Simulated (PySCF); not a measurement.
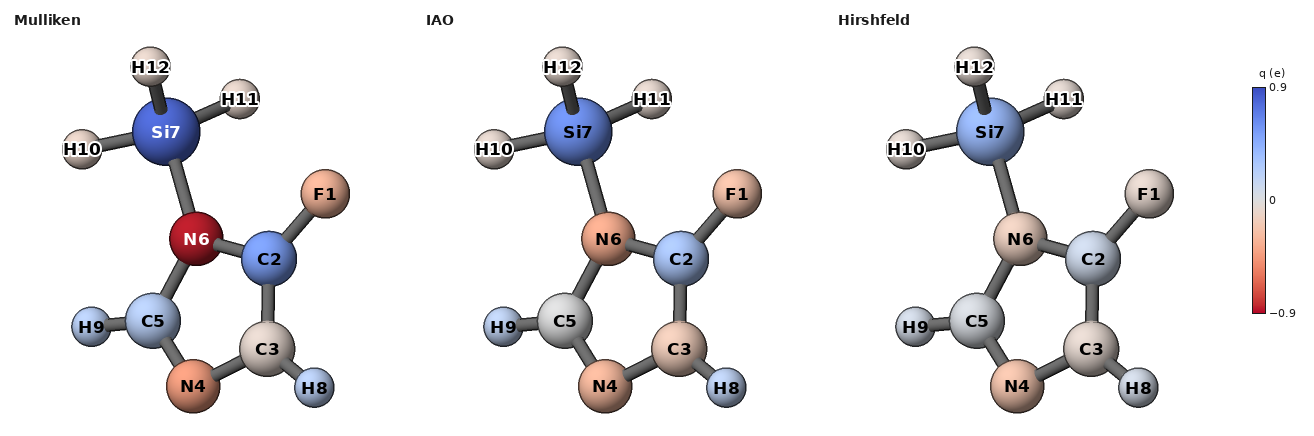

Atomic charges of one calculation by 3 schemes, on one colour scale. The geometry was computed by an optimisation with PBE0-D3(BJ)/def2-SVP. No frequency run is at hand to confirm it as a minimum. Method: PBE0/6-31G (PySCF 2.14.0).

Question. Which scheme gives the most polar picture (largest mean size of the charges)?

Answer. The Mulliken charges are the largest in size here, and the Hirshfeld charges the smallest.

Question. On which atom do the schemes disagree most?

Answer. On N6 (from −0.86 to −0.13 e).

List the charges (e), one line for each set of equivalent atoms. Atoms whose distances differ by more than 0.02 Å in this geometry are listed apart.

```tsv
atom	Mulliken	IAO	Hirshfeld
F1	−0.30	−0.23	−0.07
C2	0.52	0.28	0.09
C3	−0.07	−0.16	−0.06
N4	−0.42	−0.29	−0.21
C5	0.22	0.00	0.03
N6	−0.86	−0.35	−0.13
Si7	0.76	0.58	0.37
H8	0.20	0.18	0.06
H9	0.21	0.17	0.07
H10	−0.09	−0.06	−0.05
H11	−0.08	−0.07	−0.05
H12	−0.08	−0.07	−0.05
```

Timing: the PBE0/6-31G NMR shielding run behind this (12 atoms in its input) needed 6.5 s (wall time) on one thread of Arm Neoverse V2, with a peak memory of 0.49 GiB. The host was shared with other jobs, which can slow a run.
